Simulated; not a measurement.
# Simulated STM of Au(100)-p(2x2)-Br, bridge site

What would an STM show on Au(100)-p(2x2)-Br, bridge site at several biases?

Main program and level: unnamed code; plane-wave DFT, PBE-D3(BJ), built-in PAW, in the first sound run; inputs show where later runs differ.

**1. Set-up**

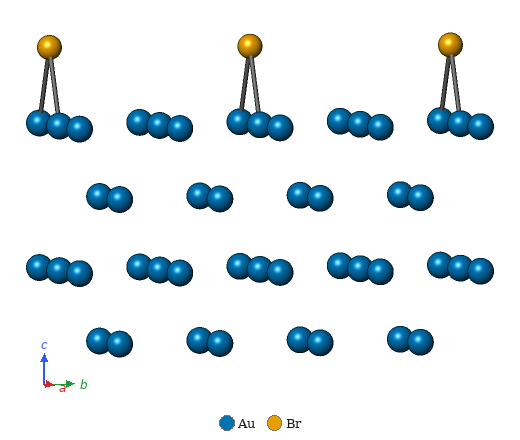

The cell as given, from the side, with the c axis up (gold blue, bromine orange). 1×2×1 cells are drawn. Bonds to atoms that aren't drawn are left out. Some periodic images of atoms are drawn too.

The cell holds 17 atoms: 16 Au and 1 Br. Its edges and angles: a = 5.770 Å, b = 5.770 Å, c = 25.296 Å, α = 90.0°, β = 90.0°, γ = 90.0°. Vacuum lies along c.

**2. Relaxation**

The structure is relaxed first, because levels and dipoles at a surface follow the positions of the outer atoms.

input.yaml reads:

```yaml
crystal:
  lattice:
    - [5.7699913345, 0.0, 0.0]
    - [0.0, 5.7699913345, 0.0]
    - [0.0, 0.0, 25.295992647]
  atoms:
    - { symbol: Au, position: [0.25, 0.25, 0.336021603] }
    - { symbol: Au, position: [0.25, 0.75, 0.336021603] }
    - { symbol: Au, position: [0.75, 0.25, 0.336021603] }
    - { symbol: Au, position: [0.75, 0.75, 0.336021603] }
    - { symbol: Au, position: [0.0, 0.0, 0.4166667878] }
    - { symbol: Au, position: [0.0, 0.5, 0.4166667878] }
    - { symbol: Au, position: [0.5, 0.0, 0.4166667878] }
    - { symbol: Au, position: [0.5, 0.5, 0.4166667878] }
    - { symbol: Au, position: [0.25, 0.25, 0.4973119725] }
    - { symbol: Au, position: [0.25, 0.75, 0.4973119725] }
    - { symbol: Au, position: [0.75, 0.25, 0.4973119725] }
    - { symbol: Au, position: [0.75, 0.75, 0.4973119725] }
    - { symbol: Au, position: [0.0, 0.0, 0.5779571572] }
    - { symbol: Au, position: [0.0, 0.5, 0.5779571572] }
    - { symbol: Au, position: [0.5, 0.0, 0.5779571572] }
    - { symbol: Au, position: [0.5, 0.5, 0.5779571572] }
    - { symbol: Br, position: [0.25, 0.0, 0.663978397] }
kpoints:
  mp_grid: { grid: [5, 5, 1] }
hamiltonian:
  xc: pbe
  dispersion: d3bj
scf:
  occupations: { method: fermi_dirac, width: 0.1 }
  convergence: { dr2_threshold: 1.0e-08 }
efield:
  axis: 3
  dipole_correction: true
  ramp_position: 0.97
  ramp_width: 0.06
relax:
  f_tol: 0.015
  max_steps: 90
  constraints: [{ sites: [0, 1, 2, 3, 4, 5, 6, 7] }]
output:
  write_potential: true
  write_density: true
  volumetric_format: npy
```

Command:

```console
> dft run input.yaml --threads 4 --pin off --max-ram 12288MiB --backend cpu --events-out ev --progress --plain --runs-dir out
```

Numbers of over 12 decimals in the logs are rounded to 6 here.

The log of the run:

```text
Engine: dft, aarch64-unknown-linux-gnu
Pseudopotentials: kind: paw
Pseudopotential: Au, paw, valence charge 19, recommended cutoff 420 eV (normal), Au.paw
Pseudopotential: Br, paw, valence charge 7, recommended cutoff 420 eV (normal), Br.paw
Functional definition: PBE
  parameter kappa = 0.804
  parameter beta = 0.066725
  exchange = pbe_x(kappa = kappa, mu = beta*pi^2/3)
  correlation = pbe_c(beta = beta)
Crystal: 17 atoms, lattice volume = 842.174 Å³
Basis set: ecut = 420 eV, 16545 PW (Γ), exchange–correlation on 80×80×360 points (8 copies of the dense FFT grid, shifted against one another)
Bands: 187, of which v1, the nominal top of the filled ones, is band 156 counted from 1 (155 counted from 0)
Symmetry: 4 space group operations
Space group: Pmm2 (ITA 25), of the structure as read, at distance tolerance 9.4e-5 Å
k-points: 9 of 25
Non-local potential: Au, projectors of the file, l = 0: 3, l = 1: 2, l = 2: 2, l = 3: 1
Non-local potential: Br, projectors of the file, l = 0: 2, l = 1: 2, l = 2: 2
PAW form: soft (Blöchl's): semilocal exchange-correlation on the pseudo side does not see the compensation charge
PAW one-centre angular grid: Au, 590 points (default); XC on 64 Gauss nodes
PAW one-centre angular grid: Br, 110 points (default); XC on 64 Gauss nodes
Initial density: superposition of atomic densities (neutral atoms: chi_scale 0, normalization atom), corrected by the library's trained network
Initial wavefunctions: pseudopotential atomic-orbital guess
Functional: x = pbe(κ = 0.804, μ = 0.219515), c = pbe(β = 0.066725)
SCF iter   1: F=—  HF=-213177.634767 eV  |F-HF|=—  |Δ(HF+E_count)|=         —  Δρ=2.57e-3  dr2=7.72e-1  ethr=1.77e-3  p=-0.127 e·Å  D=-2.74e-2 V/Å  ΔV_dip=0.69 eV  dr2_dipole=1.92e-1  V_vac-E_F(+/−)=5.35/4.66 eV  ⟨swp⟩=8.2  Hψ=7766  notcnv=0  defer=71
efield: sawtooth ramp at fractional position 0.9700 (set: `efield.ramp_position`, or a place that a band, a saddle search or an elastic batch's reference lends), width 0.0600; the density the first Hamiltonian is built on has a dipole p = -0.127 e·Å; the dipole correction subtracts the counter field D = -2.74e-2 V/Å, which shifts the + side's vacuum level by +0.69 eV against the − side's; the planar-averaged density in the ramp window peaks in size at 9.5e-6 e/Å³
preconditioner: auto → LDOS  [metal: Δε(μ)=0.084 eV  Ē_g=8.852 eV  σ=0.100 eV  W_gap=0.21  n_scr=166 (ndim 8)  ℏωp=17.3 eV  f_vac=0.596  D(μ)=6.04/eV (n_scr^D=20)  β→1.0]
SCF iter   2: F=—  HF=-213177.600989 eV  |F-HF|=—  |Δ(HF+E_count)|=   3.38e-2  Δρ=1.64e-3  dr2=6.12e-2  ethr=2.48e-4  p=-0.079 e·Å  D=-1.71e-2 V/Å  ΔV_dip=0.43 eV  dr2_dipole=4.17e-4  V_vac-E_F(+/−)=5.51/5.08 eV  ⟨swp⟩=2.0  Hψ=2548  notcnv=0  defer=150
SCF iter   3: F=—  HF=-213177.591556 eV  |F-HF|=—  |Δ(HF+E_count)|=   9.43e-3  Δρ=7.15e-4  dr2=1.26e-2  ethr=1.97e-5  p=-0.090 e·Å  D=-1.94e-2 V/Å  ΔV_dip=0.49 eV  dr2_dipole=1.75e-3  V_vac-E_F(+/−)=5.48/4.99 eV  ⟨swp⟩=3.0  Hψ=2890  notcnv=0  defer=150
SCF iter   4: F=—  HF=-213177.589411 eV  |F-HF|=—  |Δ(HF+E_count)|=   2.15e-3  Δρ=1.49e-4  dr2=8.11e-4  ethr=4.06e-6  p=-0.084 e·Å  D=-1.80e-2 V/Å  ΔV_dip=0.45 eV  dr2_dipole=2.29e-4  V_vac-E_F(+/−)=5.48/5.03 eV  ⟨swp⟩=2.4  Hψ=2424  notcnv=0  defer=150
SCF iter   5: F=—  HF=-213177.589339 eV  |F-HF|=—  |Δ(HF+E_count)|=   7.15e-5  Δρ=3.55e-5  dr2=3.37e-5  ethr=2.61e-7  p=-0.082 e·Å  D=-1.76e-2 V/Å  ΔV_dip=0.45 eV  dr2_dipole=1.37e-5  V_vac-E_F(+/−)=5.48/5.04 eV  ⟨swp⟩=2.0  Hψ=2367  notcnv=0  defer=150
SCF iter   6: F=—  HF=-213177.589205 eV  |F-HF|=—  |Δ(HF+E_count)|=   1.34e-4  Δρ=1.51e-5  dr2=2.83e-6  ethr=1.08e-8  p=-0.081 e·Å  D=-1.74e-2 V/Å  ΔV_dip=0.44 eV  dr2_dipole=2.86e-7  V_vac-E_F(+/−)=5.48/5.04 eV  ⟨swp⟩=2.8  Hψ=2725  notcnv=0  defer=150
SCF iter   7: F=—  HF=-213177.588649 eV  |F-HF|=—  |Δ(HF+E_count)|=   5.56e-4  Δρ=4.79e-6  dr2=2.16e-7  ethr=9.10e-10  p=-0.081 e·Å  D=-1.74e-2 V/Å  ΔV_dip=0.44 eV  dr2_dipole=3.42e-8  V_vac-E_F(+/−)=5.48/5.04 eV  ⟨swp⟩=3.1  Hψ=3170  notcnv=0  defer=148
SCF iter   8: F=—  HF=-213177.588650 eV  |F-HF|=—  |Δ(HF+E_count)|=   2.54e-7  Δρ=1.28e-6  dr2=2.65e-8  ethr=6.95e-11  p=-0.081 e·Å  D=-1.74e-2 V/Å  ΔV_dip=0.44 eV  dr2_dipole=1.42e-9  V_vac-E_F(+/−)=5.48/5.04 eV  ⟨swp⟩=2.4  Hψ=2542  notcnv=0  defer=146
SCF iter   9: F=-213177.588650 eV  HF=-213177.588650 eV  |F-HF|=2.53e-8  |Δ(HF+E_count)|=   3.05e-8  Δρ=5.24e-7  dr2=3.15e-9  ethr=3.22e-12  p=-0.081 e·Å  D=-1.74e-2 V/Å  ΔV_dip=0.44 eV  dr2_dipole=7.02e-11  V_vac-E_F(+/−)=5.48/5.04 eV  ⟨swp⟩=10.2  Hψ=11853  notcnv=0
SCF 1 converged in 9 iterations: F = -213177.588650 eV  dr2 = 3.15e-9
  greatest PAW one-centre occupation: 1.000 electrons in one spin orbital (limit 2), on the Au atom at site 11 (counted from 0), in its partial waves of l = 0
relax step   1: F+E_penalty+E_count = -213177.58864956 eV  Δ(F+E_penalty+E_count) = +0.000e0 eV  max|allowed force component| = 6.701e-1 eV/Å  Δτ_max = 0.0000 Å  (9 SCF iters, accepted)
Initial density: handed on by an earlier stage of this run
Initial wavefunctions: those handed on with the density
iter 1 solved again at ethr=4.02e-5 eV; its pass at ethr=3.10e-3 eV (dr2=1.25e-1 eV) is discarded
SCF iter   1: F=—  HF=-213177.664263 eV  |F-HF|=—  |Δ(HF+E_count)|=         —  Δρ=4.19e-3  dr2=1.19e-1  ethr=4.02e-5  p=-0.081 e·Å  D=-1.74e-2 V/Å  ΔV_dip=0.44 eV  dr2_dipole=1.15e-3  V_vac-E_F(+/−)=5.50/5.06 eV  ⟨swp⟩=2.7  Hψ=6779  notcnv=0  defer=148
efield: sawtooth ramp at fractional position 0.9700 (set: `efield.ramp_position`, or a place that a band, a saddle search or an elastic batch's reference lends), width 0.0600; the density the first Hamiltonian is built on has a dipole p = -0.081 e·Å; the dipole correction subtracts the counter field D = -1.74e-2 V/Å, which shifts the + side's vacuum level by +0.44 eV against the − side's; the planar-averaged density in the ramp window peaks in size at 1.4e-5 e/Å³
preconditioner: auto → LDOS  [metal: Δε(μ)=0.031 eV  Ē_g=8.863 eV  σ=0.100 eV  W_gap=0.08  n_scr=166 (ndim 8)  ℏωp=17.3 eV  f_vac=0.593  D(μ)=5.83/eV (n_scr^D=20)  β→1.0]
SCF iter   2: F=—  HF=-213177.670487 eV  |F-HF|=—  |Δ(HF+E_count)|=   6.22e-3  Δρ=2.55e-3  dr2=1.52e-1  ethr=3.84e-5  p=-0.089 e·Å  D=-1.90e-2 V/Å  ΔV_dip=0.48 eV  dr2_dipole=1.17e-2  V_vac-E_F(+/−)=5.52/5.04 eV  ⟨swp⟩=2.2  Hψ=2749  notcnv=0  defer=148
SCF iter   3: F=—  HF=-213177.635523 eV  |F-HF|=—  |Δ(HF+E_count)|=   3.50e-2  Δρ=5.20e-4  dr2=3.39e-3  ethr=3.84e-5  p=-0.092 e·Å  D=-1.97e-2 V/Å  ΔV_dip=0.50 eV  dr2_dipole=4.29e-4  V_vac-E_F(+/−)=5.54/5.04 eV  ⟨swp⟩=2.0  Hψ=2622  notcnv=0  defer=148
[...]
SCF iter   7: F=-213177.679045 eV  HF=-213177.679045 eV  |F-HF|=4.31e-8  |Δ(HF+E_count)|=   1.84e-7  Δρ=1.10e-6  dr2=8.46e-9  ethr=3.22e-12  p=-0.087 e·Å  D=-1.86e-2 V/Å  ΔV_dip=0.47 eV  dr2_dipole=3.79e-11  V_vac-E_F(+/−)=5.51/5.04 eV  ⟨swp⟩=9.2  Hψ=12842  notcnv=0
SCF 3 converged in 7 iterations: F = -213177.679045 eV  dr2 = 8.46e-9
relax step   3: F+E_penalty+E_count = -213177.67904522 eV  Δ(F+E_penalty+E_count) = -4.465e-2 eV  max|allowed force component| = 5.280e-2 eV/Å  Δτ_max = 0.0529 Å  (7 SCF iters, accepted)
SCF iter   1: F=—  HF=-213177.680361 eV  |F-HF|=—  |Δ(HF+E_count)|=         —  Δρ=1.85e-4  dr2=3.56e-4  ethr=6.92e-7  p=-0.087 e·Å  D=-1.86e-2 V/Å  ΔV_dip=0.47 eV  dr2_dipole=6.70e-5  V_vac-E_F(+/−)=5.51/5.04 eV  ⟨swp⟩=3.4  Hψ=3929  notcnv=0  defer=155
efield: sawtooth ramp at fractional position 0.9700 (set: `efield.ramp_position`, or a place that a band, a saddle search or an elastic batch's reference lends), width 0.0600; the density the first Hamiltonian is built on has a dipole p = -0.087 e·Å; the dipole correction subtracts the counter field D = -1.86e-2 V/Å, which shifts the + side's vacuum level by +0.47 eV against the − side's; the planar-averaged density in the ramp window peaks in size at 1.3e-5 e/Å³
preconditioner: auto → LDOS  [metal: Δε(μ)=0.034 eV  Ē_g=8.865 eV  σ=0.100 eV  W_gap=0.08  n_scr=166 (ndim 8)  ℏωp=17.3 eV  f_vac=0.593  D(μ)=5.90/eV (n_scr^D=20)  β→1.0]
SCF iter   2: F=—  HF=-213177.680326 eV  |F-HF|=—  |Δ(HF+E_count)|=   3.50e-5  Δρ=1.28e-4  dr2=3.30e-4  ethr=1.14e-7  p=-0.085 e·Å  D=-1.83e-2 V/Å  ΔV_dip=0.46 eV  dr2_dipole=2.84e-5  V_vac-E_F(+/−)=5.50/5.04 eV  ⟨swp⟩=2.1  Hψ=3029  notcnv=0  defer=156
SCF iter   3: F=—  HF=-213177.680239 eV  |F-HF|=—  |Δ(HF+E_count)|=   8.68e-5  Δρ=3.31e-5  dr2=1.52e-5  ethr=1.06e-7  p=-0.085 e·Å  D=-1.83e-2 V/Å  ΔV_dip=0.46 eV  dr2_dipole=1.34e-6  V_vac-E_F(+/−)=5.50/5.04 eV  ⟨swp⟩=2.1  Hψ=2480  notcnv=0  defer=156
SCF iter   4: F=—  HF=-213177.679550 eV  |F-HF|=—  |Δ(HF+E_count)|=   6.89e-4  Δρ=9.51e-6  dr2=1.40e-6  ethr=4.90e-9  p=-0.085 e·Å  D=-1.82e-2 V/Å  ΔV_dip=0.46 eV  dr2_dipole=1.25e-7  V_vac-E_F(+/−)=5.50/5.04 eV  ⟨swp⟩=3.0  Hψ=3005  notcnv=0  defer=156
SCF iter   5: F=—  HF=-213177.679550 eV  |F-HF|=—  |Δ(HF+E_count)|=   1.11e-7  Δρ=2.20e-6  dr2=6.35e-8  ethr=4.51e-10  p=-0.085 e·Å  D=-1.82e-2 V/Å  ΔV_dip=0.46 eV  dr2_dipole=1.01e-8  V_vac-E_F(+/−)=5.50/5.04 eV  ⟨swp⟩=2.0  Hψ=2342  notcnv=0  defer=156
SCF iter   6: F=-213177.679550 eV  HF=-213177.679550 eV  |F-HF|=1.91e-8  |Δ(HF+E_count)|=   5.93e-8  Δρ=7.46e-7  dr2=7.19e-9  ethr=3.22e-12  p=-0.085 e·Å  D=-1.82e-2 V/Å  ΔV_dip=0.46 eV  dr2_dipole=9.83e-10  V_vac-E_F(+/−)=5.50/5.04 eV  ⟨swp⟩=10.8  Hψ=12109  notcnv=0
SCF 4 converged in 6 iterations: F = -213177.679550 eV  dr2 = 7.19e-9
relax step   4: F+E_penalty+E_count = -213177.67954964 eV  Δ(F+E_penalty+E_count) = -5.044e-4 eV  max|allowed force component| = 1.085e-2 eV/Å  Δτ_max = 0.0074 Å  (6 SCF iters, accepted)
NSCF: frozen V_eff on 9 k-points
the band table was solved once a step of the walk had ended and its energy, with any forces and stress, was formed, with the checks that follow a solve (8412 applications of the Hamiltonian). They found nothing against the state; the energy, forces and stress were not computed again (output.eigenvalues in the input reference)
WARN: The output density's exchange-correlation potential varies sharply where the density is thin. Do not read a vacuum level from v_tot or v_xc, or from such a field of the output density. On a cell that repeats whose density bears no net charge and no dipole along the vacuum's axis use v_es (v_loc + v_h of the components); under efield.dipole_correction with no amplitude use v_es + v_field, which holds any externa [...]
SCF converged after 6 iterations
Free energy (F): -213177.679550 eV
Harris-Foulkes:  -213177.679550 eV  (|F-HF|=1.91e-8)
Internal energy: -213177.493702 eV  (E = F + TS)
E sigma→0 (E₀):  -213177.586626 eV
Entropy (-TS):   -0.185847 eV (-10.932 meV/atom)
Fermi energy:    3.393907 eV
Dipole field:    D = -0.018205 V/Å  (p = -0.084731 e·Å, saw-weighted, corrected)
Work function:   Φ+ = 5.4999 eV   Φ− = 5.0393 eV
Levels:          The Fermi level and band energies are counted from a zero that moves with the ramp; work functions are not
--- Per-component energies (eV) ---
  E_band       = -8472.152530
  E_kinetic    = 9805.160047
  E_local      = -519971.742605  (includes V_loc(G=0)·N_el)
  E_nonlocal   = 1261.806898
  E_hartree    = 255367.723324
  E_xc         = -3903.736897
  E_vxc        = -4494.666171  (∫ρ·V_xc dr)
  E_paw        = -157557.740013  (= ΣΔE_a)
  E_vpaw       = -5802.869328  (= ΣTr[D̂ρ^β])
  E_aug_tail   = 0.023308  (compensation charges beyond the density's cutoff)
  E_efield     = 0.000771  (sawtooth field / dipole correction)
  E_vefield    = -5.284483  (∫n·V_field dr)
  E_ewald      = 201828.974422
  E_disp       = -7.962958  (pairwise vdW)
  E_smearing   = -0.185847  (= −TS)
  E_closure    = -0.000000  (closes the sum)
  Σ components = -213177.679550   (vs F -213177.679550, Δ=0.00e0)
--- Forces (eV/Å), atoms counted from 1 ---
  atom   1  Au     0.00000000     0.01107272    -0.16606266
  atom   2  Au     0.00000000    -0.01107272    -0.16606266
  atom   3  Au     0.00000000     0.01772079    -0.18859865
  atom   4  Au     0.00000000    -0.01772079    -0.18859865
  atom   5  Au     0.05790073     0.00000000     0.13167083
  atom   6  Au    -0.12379592     0.00000000     0.22009056
  atom   7  Au    -0.05790073     0.00000000     0.13167083
  atom   8  Au     0.12379592     0.00000000     0.22009056
  atom   9  Au     0.00000000     0.00173262    -0.00118653
  atom  10  Au     0.00000000    -0.00173262    -0.00118653
  atom  11  Au     0.00000000    -0.00058962     0.00474254
  atom  12  Au     0.00000000     0.00058962     0.00474254
  atom  13  Au     0.00191340     0.00000000     0.01007291
  atom  14  Au     0.00237585     0.00000000    -0.00528105
  atom  15  Au    -0.00191340     0.00000000     0.01007291
  atom  16  Au    -0.00237585     0.00000000    -0.00528105
  atom  17  Br     0.00000000     0.00000000    -0.01085204
  max |Σ_I F_I| component: 4.39e-5 eV/Å
--- Band table (eV; the first three rows and the last of 9) ---
  k-point 0: bands = [... 152 lower, 3.2264, 3.2416, 3.2420, 3.2930, 3.5399, 3.5399, 3.8469, 3.9664, ... 27 higher]
  k-point 1: bands = [... 152 lower, 2.1514, 3.4680, 3.4683, 3.5631, 3.7295, 3.9814, 4.4476, 5.1367, ... 27 higher]
  k-point 2: bands = [... 152 lower, 2.3635, 2.9806, 3.8996, 3.9379, 4.3678, 4.4566, 4.5504, 4.9730, ... 27 higher]
  k-point 8: bands = [... 152 lower, 1.8816, 2.1763, 2.3647, 2.8661, 3.1684, 3.7622, 4.0022, 4.6619, ... 27 higher]
--- Relaxed structure (4 steps of the walk, 4 accepted, 0 SCFs on fresh bases) ---
  F+E_penalty+E_count = -213177.67954964 eV   max|allowed force component| = 1.085e-2 eV/Å
  atoms:
    - { symbol: Au, position: [0.25, 0.25, 0.336022] }
    - { symbol: Au, position: [0.25, 0.75, 0.336022] }
    - { symbol: Au, position: [0.75, 0.25, 0.336022] }
    - { symbol: Au, position: [0.75, 0.75, 0.336022] }
    - { symbol: Au, position: [0.0, 0.0, 0.416667] }
    - { symbol: Au, position: [0.0, 0.5, 0.416667] }
    - { symbol: Au, position: [0.5, 0.0, 0.416667] }
    - { symbol: Au, position: [0.5, 0.5, 0.416667] }
    - { symbol: Au, position: [0.25, 0.248076, 0.499136] }
    - { symbol: Au, position: [0.25, 0.751924, 0.499136] }
    - { symbol: Au, position: [0.75, 0.246261, 0.499513] }
    - { symbol: Au, position: [0.75, 0.753739, 0.499513] }
    - { symbol: Au, position: [-0.010822, 0.0, 0.583342] }
    - { symbol: Au, position: [-0.000768275, 0.5, 0.579624] }
    - { symbol: Au, position: [0.510822, 0.0, 0.583342] }
    - { symbol: Au, position: [0.500768, 0.5, 0.579624] }
    - { symbol: Br, position: [0.25, 0.0, 0.668002] }
```

Elapsed: 3 min, on 4 threads of Arm Neoverse V1, shared host; peak memory 3.3 GiB; 12 min of CPU time.

This run has no spin polarisation although its electron count is odd.

Step by step:

```
step  energy less that of the first step (eV)  largest force component (eV/Å)
   1                                   0.0000                          0.6701
   2                                  -0.0457                          0.7734
   3                                  -0.0904                          0.0528
   4                                  -0.0909                          0.0109
```

Forces are held to the 4 operations that the run works with; a distortion that breaks them can't arise in this run.

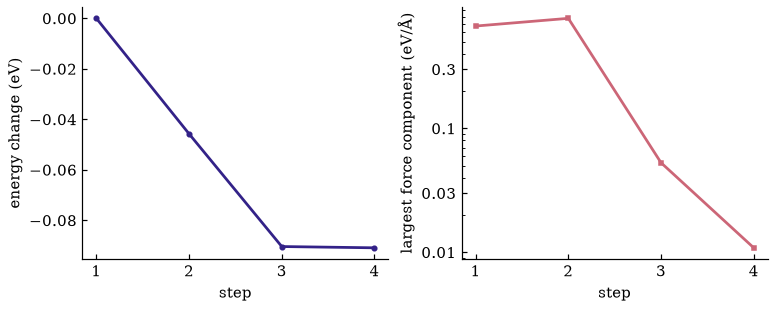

Energy and largest force along the relaxation.

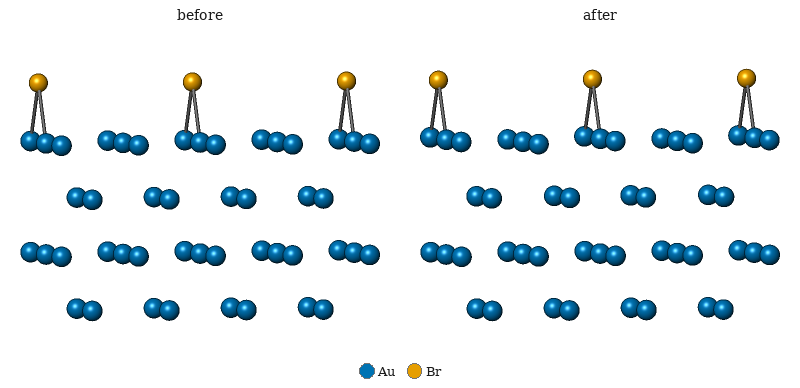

Before and after, at one scale. Bonds to atoms that aren't drawn are left out.

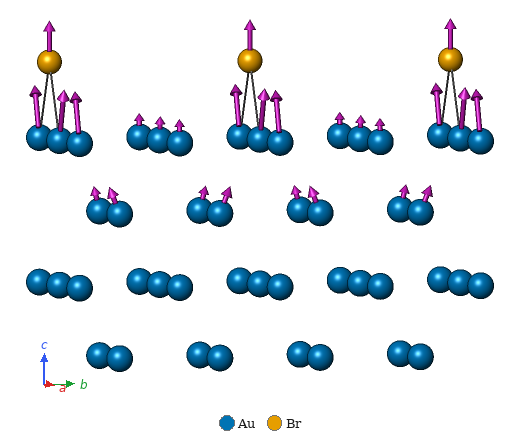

Displacements in the relaxation, exaggerated; the longest in the cell stands for 0.15 Å. Bonds to atoms that aren't drawn are left out. 1×2×1 cells are drawn. Some periodic images of atoms are drawn too.

The atoms that moved most (Å):

```
atom      dx      dy     dz  length
Au15   0.062   0.000  0.136   0.150
Au13  -0.062   0.000  0.136   0.150
Br17   0.000   0.000  0.102   0.102
Au11   0.000  -0.022  0.056   0.060
Au12   0.000   0.022  0.056   0.060
 Au9   0.000  -0.011  0.046   0.047
Au10   0.000   0.011  0.046   0.047
Au14  -0.004   0.000  0.042   0.042
```

This step gave:

```
energy at zero smearing        : -213177.5866 eV
work function, upper face      : 5.500 eV
work function, lower face      : 5.039 eV
dipole along the normal        : -0.08473 e·Å
step between the vacuum levels : 0.4605 eV
```

The relaxation took 4 steps and lowered the energy by 0.091 eV; the largest force on the free atoms ends at 0.011 eV/Å.

The work function of the upper face is 5.50 eV.

(Continued in part 2 of 3.)

[Logs are printed without paths, hosts, clocks, repeated set-up lines and the standing remarks that a program may print on its own settings, such as how far it seeks lower states.]

[Hosts, paths, dates, database ids (printed as entryN), source tags and the programs' standing remarks are cut or masked in the printed files.]
